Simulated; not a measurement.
# CH₄BFS with the probe K+: a probe moved round a molecule

How does the energy of CH₄BFS (SMILES BC(F)S) with the probe K+ change over two coordinates at once? A grid of runs gives the map.

The runs use an electronic-structure code; RKS B3LYP-D4/def2-SVP.

**1. Starting geometry**

SMILES `BC(F)S`, 8 atoms, charge 0, spin multiplicity 1.

Atoms are counted from 1 here; the program's logs count them from 0.

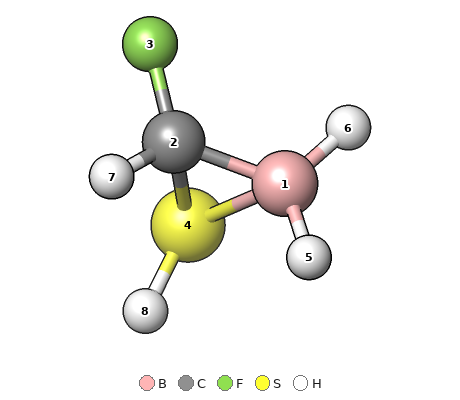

As it starts; boron pink, carbon grey, fluorine green, sulfur yellow, hydrogen white; atoms are numbered from 1 in the order of the file.

As a file:

```mol
CH4BFS
  3D, bonds by distance, orders not assigned

  8  8  0  0  0  0  0  0  0  0999 V2000
   -0.4171    0.8241   -0.2039 B   0  0
    0.8232   -0.0779    0.0503 C   0  0
    1.7109    0.1796    1.0359 F   0  0
   -0.7698   -0.9622    0.7599 S   0  0
   -0.9335    0.8346   -1.3032 H   0  0
   -0.6399    1.6905    0.6183 H   0  0
    1.2683   -0.7640   -0.6978 H   0  0
   -0.9499   -1.7818   -0.3155 H   0  0
  1  2  8  0
  1  4  8  0
  1  5  8  0
  1  6  8  0
  2  3  8  0
  2  4  8  0
  2  7  8  0
  4  8  8  0
M  END
```

This geometry comes from a loose relaxation at PBE in a small basis, which is not shown.

**2. The minimum at this level**

Input file input.yaml:

```yaml
crystal:
  periodic: [false, false, false]
  atoms:
    - { symbol: B, position_ang: [-0.417115, 0.824061, -0.203867] }
    - { symbol: C, position_ang: [0.823191, -0.077931, 0.050315] }
    - { symbol: F, position_ang: [1.710887, 0.17963, 1.035941] }
    - { symbol: S, position_ang: [-0.769831, -0.962172, 0.759904] }
    - { symbol: H, position_ang: [-0.933523, 0.834582, -1.303174] }
    - { symbol: H, position_ang: [-0.639857, 1.69047, 0.618339] }
    - { symbol: H, position_ang: [1.268296, -0.763958, -0.697839] }
    - { symbol: H, position_ang: [-0.949949, -1.781781, -0.315519] }
basis:
  gaussian: { orbitals: def2-SVP }
hamiltonian:
  xc: { name: B3LYP }
  dispersion: d4
output:
  forces: true
relax:
  f_tol: 0.003
  max_steps: 120
```

Command:

```bash
> dft run input.yaml --threads 1 --pin off --max-ram 2560MiB --backend cpu --events-out ev --progress --plain --runs-dir out
```

Output:

```text
Warning: RAYON_NUM_THREADS=1 ignored (pool sized by the plan → 1); use --threads N
The last accepted step is kept in <dir> (removed where the run ends without a failure and the disk answers)
Engine: dft, aarch64-unknown-linux-gnu
Functional definition: B3LYP
  parameter a0 = 0.2
  parameter ax = 0.72
  parameter ac = 0.81
  exchange = (1 - a0 - ax)*slater_x + ax*b88_x + a0*exact_x
  correlation = (1 - ac)*vwn_rpa_c + ac*lyp_c
863 factors; integrals over basis functions are off by at most 3.4e-4 eV
mean field evaluation 1: about -15320.1632 eV, gradient 3.4e1 eV
mean field evaluation 2: about -15318.1558 eV, gradient 4.3e1 eV
mean field evaluation 4: about -15323.6109 eV, gradient 2.3e0 eV
mean field evaluation 8: about -15323.6522 eV, gradient 4.3e-2 eV
mean field evaluation 16: about -15323.6522 eV, gradient 4.0e-6 eV
mean field -15323.65217003 eV, -563.1338305041 hartree, gradient 4.9e-6 eV, S^2 0.000000; 0 other end points of the search recorded, 0 dependent functions left out
the calculation of the forces begins
reference -15323.65237412 eV, -563.1338380041 hartree; 20, 20 occupied and 60, 60 virtual orbitals, 863 factors
relax step   1: F+E_penalty+E_count = -15323.88780523 eV  Δ(F+E_penalty+E_count) = +0.000e0 eV  max|allowed force component| = 3.752e-1 eV/Å  Δτ_max = 0.0000 Å  (27 SCF iters, accepted)
these checks for a lower state are left out or cut short: starts, cluster_reference, orbital_swaps, neighbouring_geometries, increment
863 factors; integrals over basis functions are off by at most 3.4e-4 eV
mean field -15323.66399098 eV, -563.1342649160 hartree, gradient 2.6e-5 eV, S^2 0.000000; 0 other end points of the search recorded, 0 dependent functions left out
the calculation of the forces begins
reference -15323.66419507 eV, -563.1342724160 hartree; 20, 20 occupied and 60, 60 virtual orbitals, 863 factors
relax step   2: F+E_penalty+E_count = -15323.89960236 eV  Δ(F+E_penalty+E_count) = -1.180e-2 eV  max|allowed force component| = 2.326e-1 eV/Å  Δτ_max = 0.0189 Å  (29 SCF iters, accepted)
these checks for a lower state are left out or cut short: starts, cluster_reference, orbital_swaps, neighbouring_geometries, increment
863 factors; integrals over basis functions are off by at most 3.3e-4 eV
mean field -15323.67110995 eV, -563.1345265332 hartree, gradient 2.5e-5 eV, S^2 0.000000; 0 other end points of the search recorded, 0 dependent functions left out
the calculation of the forces begins
reference -15323.67131373 eV, -563.1345340221 hartree; 20, 20 occupied and 60, 60 virtual orbitals, 863 factors
relax step   3: F+E_penalty+E_count = -15323.90695208 eV  Δ(F+E_penalty+E_count) = -7.350e-3 eV  max|allowed force component| = 1.204e-1 eV/Å  Δτ_max = 0.0252 Å  (28 SCF iters, accepted)
these checks for a lower state are left out or cut short: starts, cluster_reference, orbital_swaps, neighbouring_geometries, increment
863 factors; integrals over basis functions are off by at most 3.3e-4 eV
mean field evaluation 32: about -15323.6419 eV, gradient 1.0e0 eV
mean field -15323.67258720 eV, -563.1345808214 hartree, gradient 2.5e-5 eV, S^2 0.000000; 0 other end points of the search recorded, 0 dependent functions left out
the calculation of the forces begins
reference -15323.67279116 eV, -563.1345883167 hartree; 20, 20 occupied and 60, 60 virtual orbitals, 863 factors
relax step   4: F+E_penalty+E_count = -15323.90843444 eV  Δ(F+E_penalty+E_count) = -1.482e-3 eV  max|allowed force component| = 8.805e-2 eV/Å  Δτ_max = 0.0173 Å  (30 SCF iters, accepted)
these checks for a lower state are left out or cut short: starts, cluster_reference, orbital_swaps, neighbouring_geometries, increment
863 factors; integrals over basis functions are off by at most 3.3e-4 eV
mean field -15323.67293802 eV, -563.1345937137 hartree, gradient 1.2e-5 eV, S^2 0.000000; 0 other end points of the search recorded, 0 dependent functions left out
the calculation of the forces begins
reference -15323.67314191 eV, -563.1346012063 hartree; 20, 20 occupied and 60, 60 virtual orbitals, 863 factors
relax step   5: F+E_penalty+E_count = -15323.90890507 eV  Δ(F+E_penalty+E_count) = -4.706e-4 eV  max|allowed force component| = 5.125e-2 eV/Å  Δτ_max = 0.0066 Å  (24 SCF iters, accepted)
these checks for a lower state are left out or cut short: starts, cluster_reference, orbital_swaps, neighbouring_geometries, increment
863 factors; integrals over basis functions are off by at most 3.3e-4 eV
mean field -15323.67303713 eV, -563.1345973561 hartree, gradient 8.1e-6 eV, S^2 0.000000; 0 other end points of the search recorded, 0 dependent functions left out
the calculation of the forces begins
reference -15323.67324104 eV, -563.1346048494 hartree; 20, 20 occupied and 60, 60 virtual orbitals, 863 factors
relax step   6: F+E_penalty+E_count = -15323.90898731 eV  Δ(F+E_penalty+E_count) = -8.224e-5 eV  max|allowed force component| = 2.099e-2 eV/Å  Δτ_max = 0.0026 Å  (23 SCF iters, accepted)
these checks for a lower state are left out or cut short: starts, cluster_reference, orbital_swaps, neighbouring_geometries, increment
863 factors; integrals over basis functions are off by at most 3.3e-4 eV
mean field -15323.67301997 eV, -563.1345967251 hartree, gradient 6.8e-5 eV, S^2 0.000000; 0 other end points of the search recorded, 0 dependent functions left out
the calculation of the forces begins
reference -15323.67322389 eV, -563.1346042191 hartree; 20, 20 occupied and 60, 60 virtual orbitals, 863 factors
relax step   7: F+E_penalty+E_count = -15323.90897384 eV  Δ(F+E_penalty+E_count) = +1.347e-5 eV  max|allowed force component| = 1.335e-2 eV/Å  Δτ_max = 0.0019 Å  (20 SCF iters, rejected (line search))
these checks for a lower state are left out or cut short: starts, cluster_reference, orbital_swaps, neighbouring_geometries, increment
863 factors; integrals over basis functions are off by at most 3.3e-4 eV
mean field -15323.67305161 eV, -563.1345978882 hartree, gradient 7.0e-5 eV, S^2 0.000000; 0 other end points of the search recorded, 0 dependent functions left out
the calculation of the forces begins
reference -15323.67325554 eV, -563.1346053824 hartree; 20, 20 occupied and 60, 60 virtual orbitals, 863 factors
relax step   8: F+E_penalty+E_count = -15323.90899697 eV  Δ(F+E_penalty+E_count) = -9.658e-6 eV  max|allowed force component| = 1.963e-3 eV/Å  Δτ_max = 0.0009 Å  (19 SCF iters, accepted)
863 factors; integrals over basis functions are off by at most 3.3e-4 eV
mean field evaluation 64: about -15323.6347 eV, gradient 2.1e0 eV
mean field -15323.67305161 eV, -563.1345978882 hartree, gradient 7.0e-5 eV, S^2 0.000000; 1 other end points of the search recorded, 0 dependent functions left out
the calculation of the forces begins
reference -15323.67325554 eV, -563.1346053824 hartree; 20, 20 occupied and 60, 60 virtual orbitals, 863 factors
Total energy: -15323.90920090 eV, -563.1432762142 hartree
Atom 0 at    -0.395594     0.857668    -0.215226 Å, force     0.001963    -0.001326     0.000182 eV/Å
Atom 1 at     0.798702    -0.087755     0.056586 Å, force    -0.001527    -0.001577    -0.001272 eV/Å
Atom 2 at     1.686176     0.166778     1.041416 Å, force    -0.000279     0.000811    -0.001037 eV/Å
Atom 3 at    -0.744023    -1.009994     0.773711 Å, force    -0.000543    -0.000541     0.000581 eV/Å
Atom 4 at    -0.925494     0.836348    -1.295981 Å, force    -0.000307     0.000749     0.000137 eV/Å
Atom 5 at    -0.628741     1.714256     0.597263 Å, force    -0.000158    -0.000014    -0.000016 eV/Å
Atom 6 at     1.250944    -0.736361    -0.705810 Å, force     0.001036     0.001279     0.001431 eV/Å
Atom 7 at    -0.949871    -1.798038    -0.307859 Å, force    -0.000185     0.000620    -0.000005 eV/Å
Dipole moment:    -0.044809    -0.466258    -0.252917 e Å
```

Wall time 27 s (1 thread of Arm Neoverse V1, shared host); peak memory 0.15 GiB.

Relaxation path:

```
step  energy from step 1 (eV)  largest force component (eV/Å)
   1                   0.0000                          0.3752
   2                  -0.0118                          0.2326
   3                  -0.0191                          0.1204
   4                  -0.0206                          0.0880
   5                  -0.0211                          0.0512
   6                  -0.0212                          0.0210
   7                  -0.0212                          0.0133
   8                  -0.0212                          0.0020
```

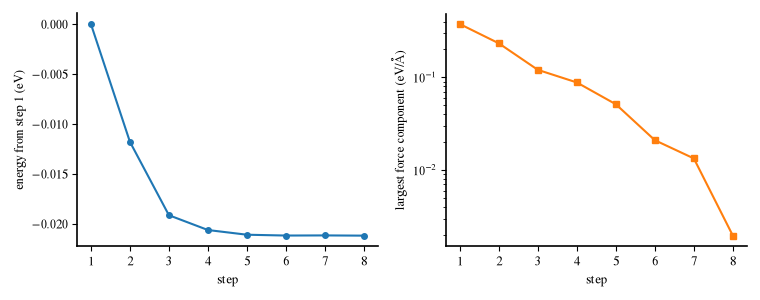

Energy and largest force along the relaxation.

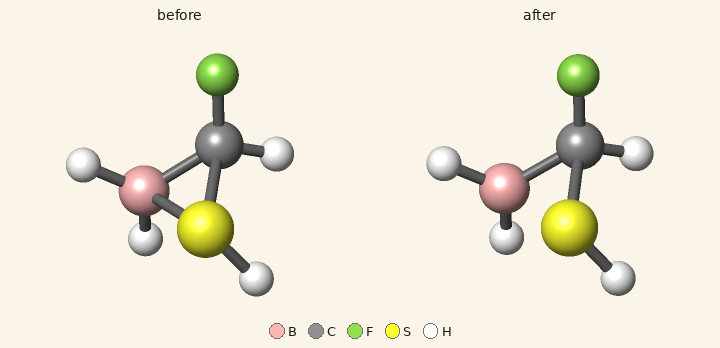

Before and after, at one scale.

Distances of close pairs at the start and the end, largest changes first:

```
 bond  before (Å)  after (Å)  change (Å)
B1–S4       2.060      2.142      +0.082
C2–S4       1.955      1.935      -0.020
B1–H6       1.215      1.203      -0.012
B1–H5       1.215      1.204      -0.011
S4–H8       1.364      1.354      -0.010
C2–H7       1.108      1.098      -0.010
B1–C2       1.555      1.547      -0.007
C2–F3       1.351      1.350      -0.001
```

**3. Reference: K+ by itself, as typed**

Input file input.yaml:

```yaml
crystal:
  periodic: [false, false, false]
  atoms:
    - { symbol: K, position_ang: [0.0, 0.0, 0.0] }
total_charge: 1
basis:
  gaussian: { orbitals: def2-SVP }
hamiltonian:
  xc: { name: B3LYP }
```

Command:

```bash
> dft run input.yaml --threads 1 --pin off --max-ram 2560MiB --backend cpu --events-out ev --progress --plain --runs-dir out
```

Output, shortened:

```text
Warning: RAYON_NUM_THREADS=1 ignored (pool sized by the plan → 1); use --threads N
[... 7 set-up lines as earlier in the session ...]
145 factors; integrals over basis functions are off by at most 2.5e-4 eV
mean field evaluation 1: about -16318.1994 eV, gradient 2.9e-2 eV
mean field evaluation 2: about -16318.1995 eV, gradient 2.2e-2 eV
mean field evaluation 4: about -16318.1995 eV, gradient 2.7e-5 eV
mean field -16318.19945613 eV, -599.6827691401 hartree, gradient 6.1e-5 eV, S^2 0.000000; 0 other end points of the search recorded, 0 dependent functions left out
reference -16318.19955713 eV, -599.6827728518 hartree; 9, 9 occupied and 15, 15 virtual orbitals, 145 factors
Total energy: -16318.19955713 eV, -599.6827728518 hartree
```

Wall time 0.39 s (1 thread of Arm Neoverse V1, shared host); peak memory 0.076 GiB.

[end of part 1 of 2]
